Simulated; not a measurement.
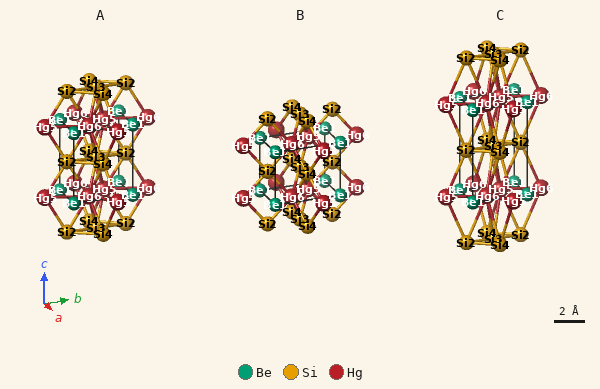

3 geometries from one relaxation of a crystal of BeSi$_{3}$Hg$_{2}$ (built on the ZrCo3B2 type) (coarse preliminary run), in shuffled order. The picture is a ball-and-stick view of the cell of the calculation, seen slightly off an axis.

Case: ZrCo3B2 type (P6/mmm, No. 191).

All numbers below come from DFT PBE, scalar-relativistic, plane waves, PAW. (plane-wave cutoff 420 eV; k-point mesh 6 × 6 × 6; occupations gaussian; smearing width 0.1 eV; no spin polarisation; cell and atoms relaxed; force threshold 0.04 eV/Å; at most 70 steps)

Order the frames from highest to lowest energy.

Answer. B, A, C. They are steps 0, 7, 26, at +898 meV per atom, +231 meV per atom relative to the last. The energy falls by 898 meV per atom in 22 accepted moves (26 points after the start). All forces vanish by symmetry, so only the cell relaxes. Pressure: 33.46 GPa at the start and −0.04 GPa at the end. The line search rejected the trial step at point 8 of the run. The SCF was repeated 3 times at an unchanged geometry on a basis and grid sized afresh for the cell, which shifted the energy by 83.1 meV per atom at most. No atom moves by more than 0.005 Å relative to the cell. The volume changes by +23.8 %, with a = b 5.707 → 4.790 Å (−16.1 %), c 3.571 → 6.275 Å (+75.7 %). Among the contacts that change: Si2–Hg5 2.430 → 3.429 Å, Hg5–Hg6 3.295 → 2.765 Å, Si2–Si3 2.854 → 2.395 Å. The space group stays P6/mmm (No. 191).

Cost: the PBE cell relaxation behind this (6 atoms in its input) took 2.7 min of wall time on one thread of Arm Neoverse V1, with a peak memory of 0.41 GiB. The command was `dft run input.yaml --threads 1 --pin off --max-ram 2560MiB --backend cpu --events-out ev --progress --plain --runs-dir out`. The host was shared, so the time is rough. The program was a development build.
